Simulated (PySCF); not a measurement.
# Se³⁺: atomic calculation

Se³⁺, configuration 1s2 2s2 2p6 3s2 3p6 3d10 4s2 4p1, multiplicity 2. Computed at this level: unrestricted LC-wPBE, aug-cc-pVQZ-DK, spin-free X2C-1e, Gaussian nucleus (PySCF).

Input file:
```python
from pyscf import gto, scf, dft, mp, cc
import basis_set_exchange as bse
mol = gto.M(atom="Se 0 0 0", charge=3, spin=1, symmetry="D2h",
            basis=gto.basis.parse(bse.get_basis("aug-cc-pVQZ-DK", elements=["Se"], fmt="nwchem")),
            nucmod="G")
mf = dft.UKS(mol, xc="LC_WPBE").sfx2c1e()
mf.irrep_nelec = {'Ag': (6, 6), 'B1g': (1, 1), 'B2g': (1, 1), 'B3g': (1, 1), 'B1u': (2, 2), 'B2u': (3, 2), 'B3u': (2, 2)}
mf.kernel()
```

The script is an equivalent of what the driver set up; the driver started from orbitals of its own, so the log can be shorter than this script's would be, and it computed the properties (radii, ⟨L²⟩, response) afterwards. It held the occupations shell by shell, which the script's counts by irreducible representation don't always enforce.

The program's output (extracts):
```
damping factor = 0
level_shift factor = 0
DIIS = <class 'pyscf.scf.diis.CDIIS'>
diis_start_cycle = 1
diis_space = 10
diis_damp = 0
SCF conv_tol = 1e-09
SCF conv_tol_grad = None
number electrons alpha = 16  beta = 15
XC functionals = LC_WPBE
    O. A. Vydrov and G. E. Scuseria.,  J. Chem. Phys. 125, 234109 (2006)
cycle= 1 E= -2427.22489971673  delta_E= -0.0107  |g|= 0.132  |ddm|= 0.941
cycle= 2 E= -2427.22600122581  delta_E= -0.0011  |g|= 0.0909  |ddm|= 0.67
cycle= 3 E= -2427.22690169823  delta_E= -0.0009  |g|= 0.00245  |ddm|= 0.253
cycle= 4 E= -2427.22690554864  delta_E= -3.85e-06  |g|= 0.000257  |ddm|= 0.00764
cycle= 5 E= -2427.22690559682  delta_E= -4.82e-08  |g|= 1.11e-05  |ddm|= 0.00135
cycle= 6 E= -2427.22690559691  delta_E= -8.37e-11  |g|= 9.76e-07  |ddm|= 5.2e-05
converged SCF energy = -2427.22690559691  <S^2> = 0.75272182  2S+1 = 2.00272
```

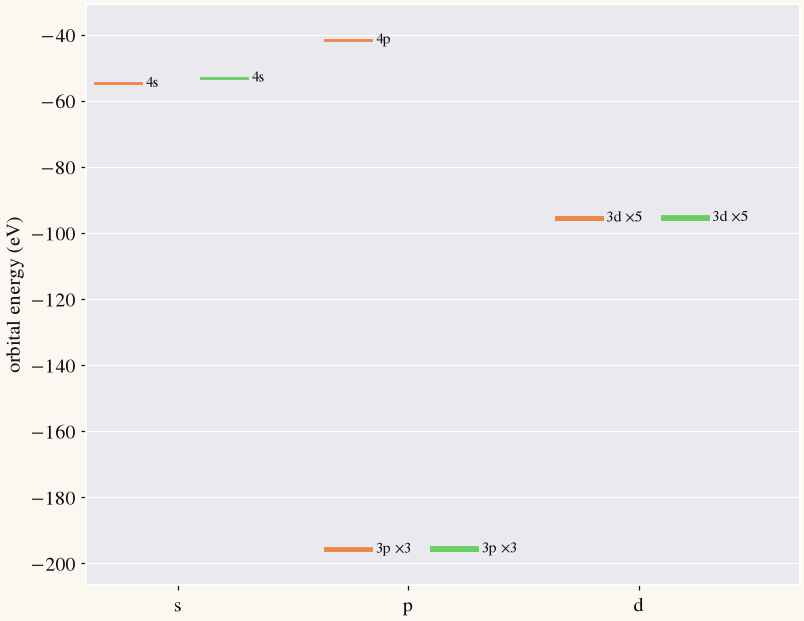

Figure 1. Orbital energies of the mean field, from the top down to −195.9 eV, by angular momentum, α spin at the left of each column and β at the right; ×n counts the orbitals under one label. The highest filled orbital is 4p α at −41.6 eV, the lowest empty one p α at −32.6 eV.

Key numbers:

- outcome: converged
- total energy: −2427.2269 hartree
- ⟨S²⟩: 0.753
- ⟨L²⟩: 2.01
- SCF iterations: 6
- hardware: 1 CPU thread, shared host
- CPU time: 7 s (integrals apart)
